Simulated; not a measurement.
Nudged elastic band of CH8NO2SbSi (part 1 of 2)

- system: CH8NO2SbSi, SMILES N[C](O)([SbH2])[SiH2]O
- method: RKS BHLYP-D4/def2-SVP

The run did not end well. It belongs to a series of runs on one base structure; here: band between the two ends.

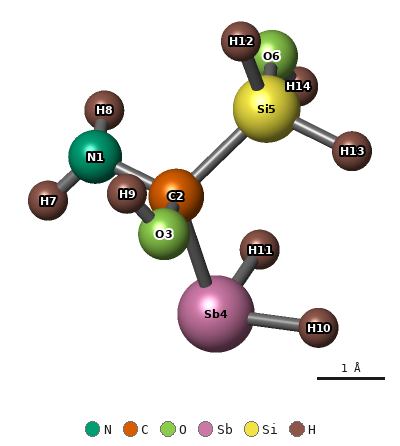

**Figure 1.** The structure as given in the input (ball-and-stick view, seen at a tilt; atoms are numbered from 1 in the order of the input). Sticks mark near contacts.

## Outcome

| quantity | value |
| --- | --- |
| outcome | not converged |
| highest image above the start (band not converged) | 0.140 eV |
| highest image above the end | 0.029 eV |
| hardware | 2 threads of Arm Neoverse V1, 24 GiB of memory available, shared host |
| wall time | 25 min (CPU time 48 min) |
| peak memory | 0.45 GiB |

## What went wrong

The run did not converge: “NEB band did not converge after 35 iterations: max|band force component| = 4.41e-2 eV/Å (threshold 3.0e-2); raise `neb.max_iterations` in a new run, which can start from the last band evaluated (`neb.initial_path`, with `crystal.atoms` and `neb.final_atoms` set to its first and last images), add images, or start from endpoints closer to local minima …” Its last values aren't those of a finished run.

## Input
```yaml
crystal:
  periodic: [false, false, false]
  atoms:
    - { symbol: "N", position_ang: [-0.509542, -1.319538, 1.023909] }
    - { symbol: C, position_ang: [0.424751, -0.463113, 0.361903] }
    - { symbol: O, position_ang: [1.666159, -0.484016, 1.036993] }
    - { symbol: Sb, position_ang: [0.972217, -1.197588, -1.669164] }
    - { symbol: Si, position_ang: [-0.241823, 1.307357, 0.337845] }
    - { symbol: O, position_ang: [-1.782181, 1.301171, -0.281809] }
    - { symbol: H, position_ang: [-0.350513, -2.307615, 0.883901] }
    - { symbol: H, position_ang: [-1.472056, -1.096792, 0.818012] }
    - { symbol: H, position_ang: [1.465926, -0.50209, 1.97542] }
    - { symbol: H, position_ang: [1.848896, 0.185579, -2.144829] }
    - { symbol: H, position_ang: [-0.464333, -0.58696, -2.386409] }
    - { symbol: H, position_ang: [-0.359398, 1.787648, 1.730955] }
    - { symbol: H, position_ang: [0.673763, 2.170833, -0.436467] }
    - { symbol: H, position_ang: [-1.884865, 1.175925, -1.221459] }
basis:
  gaussian: { orbitals: def2-SVP }
hamiltonian:
  xc: { name: BHLYP }
  dispersion: d4
neb:
  order_check: false
  images: 7
  f_tol: 0.03
  max_iterations: 35
  initial_path: idpp
  final_atoms:
    - { symbol: "N", position_ang: [-0.43191674, -1.27778218, 0.86527523] }
    - { symbol: C, position_ang: [0.3261298, -0.27273214, 0.18188858] }
    - { symbol: O, position_ang: [1.64344453, -0.23545954, 0.67836227] }
    - { symbol: Sb, position_ang: [0.48371106, -0.68744793, -2.01202743] }
    - { symbol: Si, position_ang: [-0.47559297, 1.41927269, 0.44319771] }
    - { symbol: O, position_ang: [-2.10438245, 1.30015395, 0.13892275] }
    - { symbol: H, position_ang: [-0.20785097, -2.22435954, 0.59022124] }
    - { symbol: H, position_ang: [-1.42961134, -1.13291441, 0.80928358] }
    - { symbol: H, position_ang: [1.57538303, -0.37268741, 1.62599371] }
    - { symbol: H, position_ang: [1.17900086, -2.213789, -1.70248694] }
    - { symbol: H, position_ang: [1.99670243, 0.05785484, -2.23520216] }
    - { symbol: H, position_ang: [-0.32436278, 1.81689581, 1.85725637] }
    - { symbol: H, position_ang: [0.17215921, 2.40330152, -0.45479232] }
    - { symbol: H, position_ang: [-2.41581267, 1.39049435, -0.75709159] }
```

Run as:
```bash
dft run input.yaml --threads 2 --pin off --max-ram 3072MiB --backend cpu --events-out ev --progress --plain --runs-dir out
```

## The program's output
```
Engine: dft, aarch64-unknown-linux-gnu
Functional definition: BHLYP
  parameter a = 0.5
  exchange = (1 - a)*b88_x + a*exact_x
  correlation = lyp_c
1585 factors; integrals over basis functions are off by at most 5.7e-4 eV
mean field evaluation 1: about -21146.4585 eV, gradient 6.0e1 eV
mean field evaluation 2: about -21145.4016 eV, gradient 6.5e1 eV
mean field evaluation 4: about -21153.2653 eV, gradient 1.8e0 eV
mean field evaluation 8: about -21153.3535 eV, gradient 9.9e-2 eV
mean field evaluation 16: about -21153.3535 eV, gradient 8.4e-5 eV
mean field -21153.35349605 eV, -777.3714027219 hartree, gradient 8.4e-5 eV, S^2 0.000000; 0 other end points of the search recorded, 0 dependent functions left out
the calculation of the forces begins
reference -21153.35369381 eV, -777.3714099896 hartree; 37, 37 occupied and 103, 103 virtual orbitals, 1585 factors
1585 factors; integrals over basis functions are off by at most 5.8e-4 eV
mean field evaluation 32: about -21153.2490 eV, gradient 1.2e-4 eV
mean field -21153.24900746 eV, -777.3675628369 hartree, gradient 2.1e-5 eV, S^2 0.000000; 0 other end points of the search recorded, 0 dependent functions left out
[... from here on the field's lines of each further geometry are left out, up to the last ...]
NEB iter   1: max|band force component| = 8.408e-1 eV/Å  barrier→ = 0.2997 eV  barrier← = 0.1888 eV  Δτ_max = 0.2000 Å  (251 SCF iters)
NEB iter   2: max|band force component| = 7.728e-1 eV/Å  barrier→ = 0.2525 eV  barrier← = 0.1416 eV  Δτ_max = 0.1115 Å  (208 SCF iters)
NEB iter   3: max|band force component| = 2.001e-1 eV/Å  barrier→ = 0.1852 eV  barrier← = 0.0744 eV  CI = image 5  Δτ_max = 0.0373 Å  (217 SCF iters)
NEB iter   4: max|band force component| = 1.290e-1 eV/Å  barrier→ = 0.1823 eV  barrier← = 0.0714 eV  CI = image 5  Δτ_max = 0.0581 Å  (207 SCF iters)
NEB iter   5: max|band force component| = 4.219e-2 eV/Å  barrier→ = 0.1797 eV  barrier← = 0.0688 eV  CI = image 5  Δτ_max = 0.1320 Å  (211 SCF iters)
NEB iter   6: max|band force component| = 1.050e-1 eV/Å  barrier→ = 0.1777 eV  barrier← = 0.0668 eV  CI = image 5  Δτ_max = 0.0272 Å  (210 SCF iters)
NEB iter   7: max|band force component| = 7.678e-2 eV/Å  barrier→ = 0.1767 eV  barrier← = 0.0658 eV  CI = image 5  Δτ_max = 0.0494 Å  (193 SCF iters)
NEB iter   8: max|band force component| = 5.293e-2 eV/Å  barrier→ = 0.1751 eV  barrier← = 0.0642 eV  CI = image 5  Δτ_max = 0.0586 Å  (206 SCF iters)
NEB iter   9: max|band force component| = 5.686e-2 eV/Å  barrier→ = 0.1742 eV  barrier← = 0.0633 eV  CI = image 5  Δτ_max = 0.0296 Å  (203 SCF iters)
NEB iter  10: max|band force component| = 3.541e-2 eV/Å  barrier→ = 0.1733 eV  barrier← = 0.0624 eV  CI = image 5  Δτ_max = 0.0295 Å  (212 SCF iters)
NEB iter  11: max|band force component| = 3.755e-2 eV/Å  barrier→ = 0.1724 eV  barrier← = 0.0616 eV  CI = image 5  Δτ_max = 0.0148 Å  (198 SCF iters)
NEB iter  12: max|band force component| = 3.544e-2 eV/Å  barrier→ = 0.1720 eV  barrier← = 0.0611 eV  CI = image 5  Δτ_max = 0.0148 Å  (178 SCF iters)
NEB iter  13: max|band force component| = 3.757e-2 eV/Å  barrier→ = 0.1715 eV  barrier← = 0.0606 eV  CI = image 5  Δτ_max = 0.0148 Å  (192 SCF iters)
NEB iter  14: max|band force component| = 3.922e-2 eV/Å  barrier→ = 0.1710 eV  barrier← = 0.0601 eV  CI = image 5  Δτ_max = 0.0148 Å  (196 SCF iters)
NEB iter  15: max|band force component| = 4.068e-2 eV/Å  barrier→ = 0.1704 eV  barrier← = 0.0595 eV  CI = image 5  Δτ_max = 0.0148 Å  (193 SCF iters)
NEB iter  16: max|band force component| = 4.217e-2 eV/Å  barrier→ = 0.1698 eV  barrier← = 0.0589 eV  CI = image 5  Δτ_max = 0.0148 Å  (182 SCF iters)
NEB iter  17: max|band force component| = 4.370e-2 eV/Å  barrier→ = 0.1692 eV  barrier← = 0.0583 eV  CI = image 5  Δτ_max = 0.0296 Å  (181 SCF iters)
NEB iter  18: max|band force component| = 4.744e-2 eV/Å  barrier→ = 0.1678 eV  barrier← = 0.0569 eV  CI = image 5  Δτ_max = 0.0591 Å  (203 SCF iters)
NEB iter  19: max|band force component| = 5.924e-2 eV/Å  barrier→ = 0.1647 eV  barrier← = 0.0538 eV  CI = image 5  Δτ_max = 0.0591 Å  (206 SCF iters)
NEB iter  20: max|band force component| = 7.242e-2 eV/Å  barrier→ = 0.1612 eV  barrier← = 0.0504 eV  CI = image 5  Δτ_max = 0.0591 Å  (208 SCF iters)
NEB iter  21: max|band force component| = 8.357e-2 eV/Å  barrier→ = 0.1576 eV  barrier← = 0.0467 eV  CI = image 5  Δτ_max = 0.0592 Å  (205 SCF iters)
NEB iter  22: max|band force component| = 9.479e-2 eV/Å  barrier→ = 0.1541 eV  barrier← = 0.0432 eV  CI = image 5  Δτ_max = 0.0297 Å  (207 SCF iters)
NEB iter  23: max|band force component| = 1.085e-1 eV/Å  barrier→ = 0.1523 eV  barrier← = 0.0414 eV  CI = image 5  Δτ_max = 0.0148 Å  (213 SCF iters)
NEB iter  24: max|band force component| = 1.084e-1 eV/Å  barrier→ = 0.1515 eV  barrier← = 0.0406 eV  CI = image 5  Δτ_max = 0.0074 Å  (187 SCF iters)
NEB iter  25: max|band force component| = 8.742e-2 eV/Å  barrier→ = 0.1510 eV  barrier← = 0.0401 eV  CI = image 5  Δτ_max = 0.0074 Å  (169 SCF iters)
NEB iter  26: max|band force component| = 8.617e-2 eV/Å  barrier→ = 0.1506 eV  barrier← = 0.0397 eV  CI = image 5  Δτ_max = 0.0148 Å  (169 SCF iters)
NEB iter  27: max|band force component| = 8.332e-2 eV/Å  barrier→ = 0.1497 eV  barrier← = 0.0388 eV  CI = image 5  Δτ_max = 0.0297 Å  (186 SCF iters)
NEB iter  28: max|band force component| = 7.704e-2 eV/Å  barrier→ = 0.1481 eV  barrier← = 0.0372 eV  CI = image 5  Δτ_max = 0.0594 Å  (213 SCF iters)
NEB iter  29: max|band force component| = 6.423e-2 eV/Å  barrier→ = 0.1452 eV  barrier← = 0.0343 eV  CI = image 5  Δτ_max = 0.0594 Å  (214 SCF iters)
NEB iter  30: max|band force component| = 9.337e-2 eV/Å  barrier→ = 0.1429 eV  barrier← = 0.0320 eV  CI = image 5  Δτ_max = 0.0297 Å  (214 SCF iters)
NEB iter  31: max|band force component| = 7.720e-2 eV/Å  barrier→ = 0.1419 eV  barrier← = 0.0311 eV  CI = image 5  Δτ_max = 0.0297 Å  (212 SCF iters)
NEB iter  32: max|band force component| = 5.964e-2 eV/Å  barrier→ = 0.1412 eV  barrier← = 0.0303 eV  CI = image 5  Δτ_max = 0.0297 Å  (211 SCF iters)
NEB iter  33: max|band force component| = 5.428e-2 eV/Å  barrier→ = 0.1405 eV  barrier← = 0.0296 eV  CI = image 5  Δτ_max = 0.0297 Å  (213 SCF iters)
NEB iter  34: max|band force component| = 4.674e-2 eV/Å  barrier→ = 0.1401 eV  barrier← = 0.0292 eV  CI = image 5  Δτ_max = 0.0297 Å  (212 SCF iters)
the calculation of the forces begins
reference -21153.23116846 eV, -777.3669072659 hartree; 37, 37 occupied and 103, 103 virtual orbitals, 1586 factors
these checks for a lower state are left out or cut short: starts, cluster_reference, orbital_swaps, neighbouring_geometries, increment
1585 factors; integrals over basis functions are off by at most 5.7e-4 eV
mean field evaluation 1728: about -21153.1603 eV, gradient 1.3e0 eV
mean field -21153.24379469 eV, -777.3673712711 hartree, gradient 2.0e-5 eV, S^2 0.000000; 0 other end points of the search recorded, 0 dependent functions left out
the calculation of the forces begins
reference -21153.24400026 eV, -777.3673788258 hartree; 37, 37 occupied and 103, 103 virtual orbitals, 1585 factors
NEB iter  35: max|band force component| = 4.410e-2 eV/Å  barrier→ = 0.1398 eV  barrier← = 0.0289 eV  CI = image 5  Δτ_max = 0.0296 Å  (213 SCF iters)
```

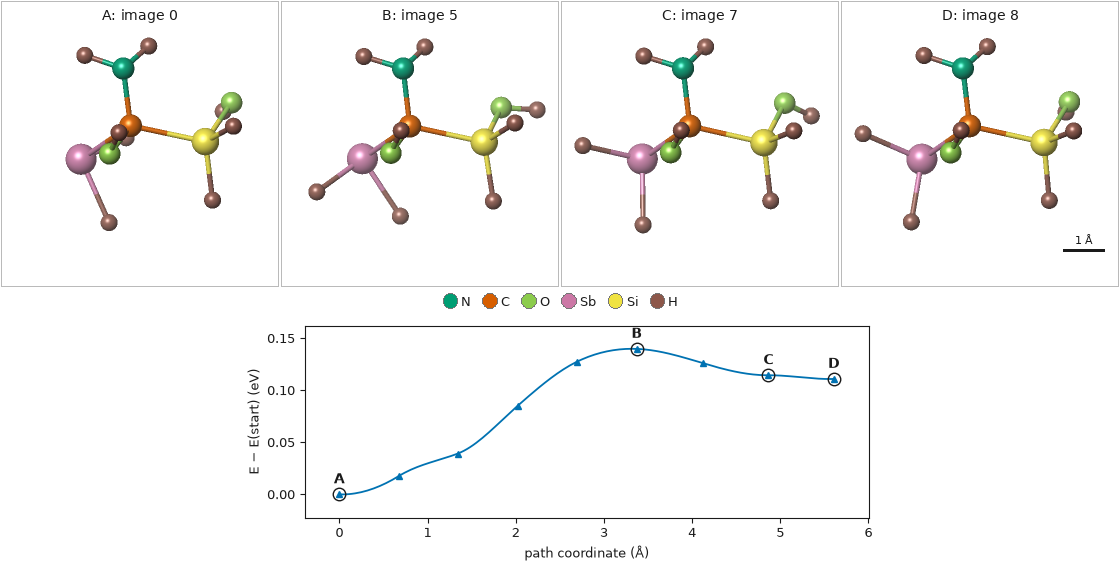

**Figure 2.** Images of the last band (counted from 0; ball-and-stick, seen at a tilt) above the energy along the path; the line is a cubic interpolation that uses the forces. The highest image is number 5, 0.140 eV above the start and 0.029 eV above the end (the climbing image); the end lies 0.111 eV above the start. The path is 5.61 Å long. The band had not converged after 35 iterations.
